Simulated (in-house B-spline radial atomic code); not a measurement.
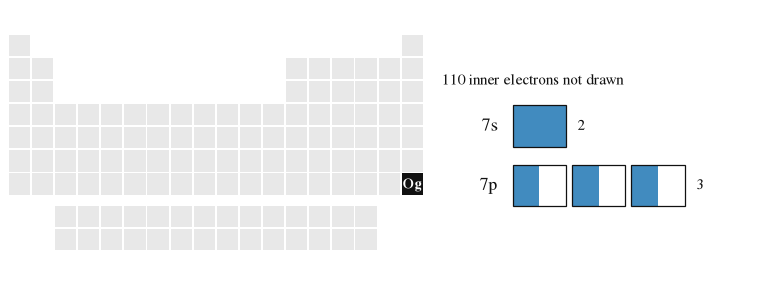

Left, the place of oganesson in the periodic table; right, the outer shells as the input fills them: a box for each of the 2l + 1 orbitals, shaded by the share of the shell that is filled, with the electron count at the right.

RPA and GW calculation, with input and output: Og³⁺

- system: Og³⁺, configuration [Rn] 5f14 6d10 7s2 7p3.
- method: RPA, second-order and SOSEX correlation energies and G0W0 (contour deformation) on a scalar-relativistic (spin-free one-electron X2C) mean field, all electrons, B-spline basis (in-house B-spline radial atomic code)

Input:
```
Z = 118
electrons = 115.0
configuration = [Rn] 5f14 6d10 7s2 7p3
hamiltonian = x2c
method = hf
lmax = 9
rms_radius = 6.1351936736526005
spin_polarised = True
box_radius = 14.14
intervals = 67
```

Hardware: 1 CPU thread, shared host.

Launched within a batch (the task file carries these settings):
```bash
python <driver script> task.json out
```

The program writes its results to a structured record and prints no log; tables and figures of this report are taken from that record.

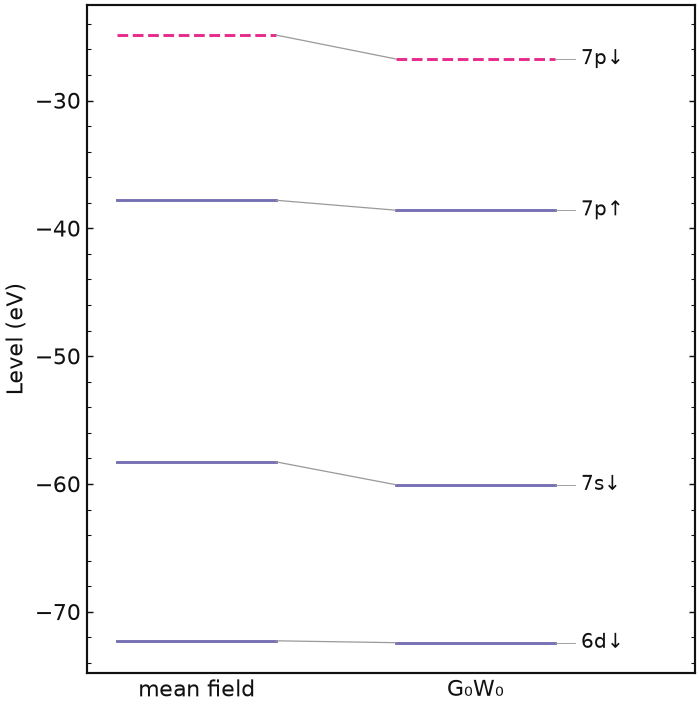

Mean-field and G₀W₀ levels (solid occupied, dashed empty) for Og³⁺ ([Rn] 5f¹⁴ 6d¹⁰ 7s² 7p³). All-electron spherical atom, scalar X2C, Hartree-Fock start, no spin-orbit coupling, Breit or QED terms; computed with a B-spline radial code. The quasi-particle equation is solved at full frequency; levels of low quasi-particle weight Z are left out. Σ columns are in eV, and Σc holds an estimate for the angular momenta beyond the basis. G₀W₀ moves the highest occupied level, 7p↑, from −37.81 to −38.58 eV (renormalisation factor Z = 0.97). The empty level 7p↓ goes from −24.88 to −26.75 eV.

| Level | Mean field (eV) | Σc (eV) | Z | G₀W₀ (eV) |
| --- | --- | --- | --- | --- |
| 7p↓ | −24.88 | −1.86 | 0.97 | −26.75 |
| 7p↑ | −37.81 | −0.77 | 0.97 | −38.58 |
| 7s↓ | −58.27 | −1.78 | 0.96 | −60.06 |
| 6d↓ | −72.27 | −0.15 | 0.95 | −72.41 |

Summary:

```
                                                                   quantity                 value
                                                                    outcome             converged
                                                    mean-field total energy  −54305.33669 hartree
                                     total energy with exact exchange alone  −54305.33670 hartree
                                                      exact exchange energy    −783.81163 hartree
RPA correlation, extrapolated in the angular momentum of the empty orbitals     −10.91249 hartree
                                                 RPA correlation, as summed     −10.52711 hartree
                                                   direct second-order term     −12.10338 hartree
                                                 second-order exchange term       2.92340 hartree
                                                                 SOSEX term       2.80746 hartree
                                                                  wall time                  23 s
```

Notes:

Caveats: configuration taken from the isoelectronic series; spin-orbit coupling, Breit and QED terms are absent.
